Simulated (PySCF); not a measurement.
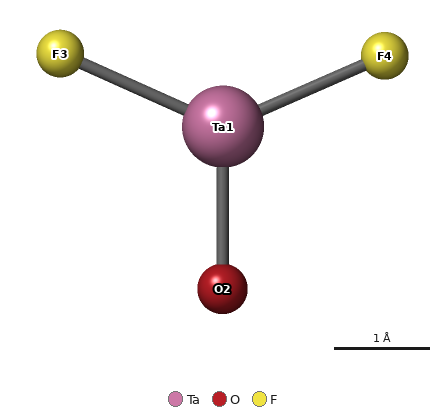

The structure (ball-and-stick view, seen on its broad side; atoms are numbered from 1 in the order of the input). Sticks mark near contacts.

Frequency calculation, with input and output: TaOF$_{2}$

TaOF$_{2}$, multiplicity 2, computed with UKS-based PBE0, Ta def2-TZVP with ECP60, O def2-TZVP, F def2-TZVP; non-relativistic Hamiltonian with a scalar-relativistic core potential; density fitting (PySCF 2.14.0).

**Input file**
```python
from pyscf import gto, scf, dft
mol = gto.M(atom='''
Ta    -0.054336    -0.028955    -0.000000
O      0.568814    -1.620389     0.000002
F     -0.402197     0.650721     1.718678
F     -0.402193     0.650719    -1.718680''',
    basis={'Ta': 'def2-TZVP', 'O': 'def2-TZVP', 'F': 'def2-TZVP'},
    ecp={'Ta': 'def2-TZVP'},
    charge=0, spin=1)
mf = dft.UKS(mol, xc='PBE0')
mf.grids.atom_grid = (75, 302)
aux = {'Ta': 'def2-universal-JKFIT', 'O': 'def2-universal-JKFIT', 'F': 'def2-universal-JKFIT'}
mf = mf.density_fit(auxbasis=aux)
mf.conv_tol = 1e-09
mf.diis_space = 10
mf.max_cycle = 60
mf.verbose = 4
mf.kernel()
```

The script is an equivalent of the set-up of the self-consistent field. The run itself was carried out by a driver, which started from the orbitals of the step before it where there was one and computed the further properties.

Launched with:
```bash
OMP_NUM_THREADS=4 python axn.py task.json out
```

**Log**
```
init E= -331.945658247933
  alpha nocc = 20  HOMO = -0.264862962459755  LUMO = -0.0733354230059078
  beta  nocc = 19  HOMO = -0.363798518897007  LUMO = -0.122225122547555
  HOMO = -0.26486296246  LUMO = -0.122225122548  gap/eV = 3.88137
cycle= 1 E= -331.945658247932  delta_E= 1.36e-12  |g|= 5.89e-07  |ddm|= 1.74e-06
  alpha nocc = 20  HOMO = -0.264862928195566  LUMO = -0.0733353776587933
  beta  nocc = 19  HOMO = -0.363798741092564  LUMO = -0.122225086552216
  HOMO = -0.264862928196  LUMO = -0.122225086552  gap/eV = 3.88137
Extra cycle  E= -331.94565824793  delta_E= 1.82e-12  |g|= 1.32e-06  |ddm|= 1.13e-06
converged SCF energy = -331.94565824793  <S^2> = 0.7551151  2S+1 = 2.0051086
```

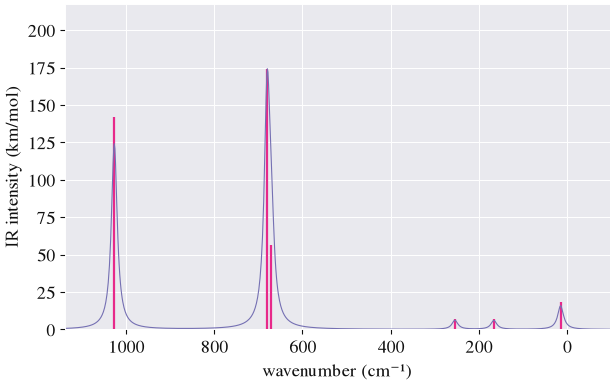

Harmonic infrared spectrum, unscaled: sticks (degenerate modes added up, dark ones marked on the axis) with a Lorentzian envelope of 16 cm⁻¹ full width, scaled to the tallest stick. 6 modes from 14 to 1027 cm⁻¹, none imaginary. The strongest line is at 680 cm⁻¹ (174 km/mol). All modes, in cm⁻¹ (km/mol): 14 (18.1), 166 (6.8), 254 (6.9), 671 (56), 680 (174), 1027 (142).

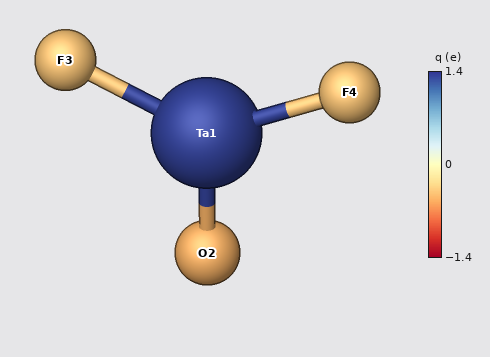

Mulliken charges, as the colour of each atom (ball-and-stick view, seen at a tilt; atoms are numbered from 1 in the order of the input; Mulliken charges depend strongly on the basis). By element: Ta +1.33, O −0.51 and F −0.41 e.

**Results in brief**

```tsv
quantity	value
outcome	converged
total energy	−331.945658 hartree
⟨S²⟩	0.755
zero-point energy	0.006406 hartree
dipole moment	2.04 D
wavenumbers, lowest and highest	14 and 1027 cm⁻¹
hardware	4 threads of Arm Neoverse V1, 24 GiB of memory available, shared host
wall time	91 s (CPU time 5 min)
peak memory	1.5 GiB
```

**Notes**

Checks after the run noted: a mode under 25 cm-1 is near the numerical noise.
